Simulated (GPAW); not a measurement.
# Eigenchannels: CN in line between two Al chains

The transmission of CN in line between two Al chains is taken apart here into eigenchannels, independent ways through the junction (PBE in GPAW, DZP basis). They are numbered by size at each energy, so that one number can stand for different waves at different energies. Both spins are treated alike.

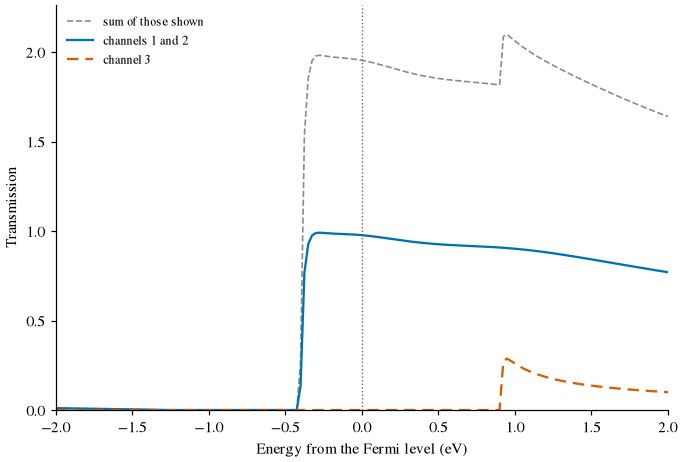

At the Fermi level channel 1, channel 2 and channel 3 pass 0.98, 0.98 and 0.00 of an electron wave for each spin. In this window channel 2 passes more than a tenth only from −0.40 eV on. The leads are straight, evenly spaced chains, which a free chain of such atoms needn't be.

Values given without a source come from calculations.

Measured cost: 2.3 min on 1 thread of Arm Neoverse V1, shared host (GPAW, transmission, PBE, LCAO, Al14CN, 16 atoms, k-mesh 1×1×2, basis dzp, transverse mesh 1×1).
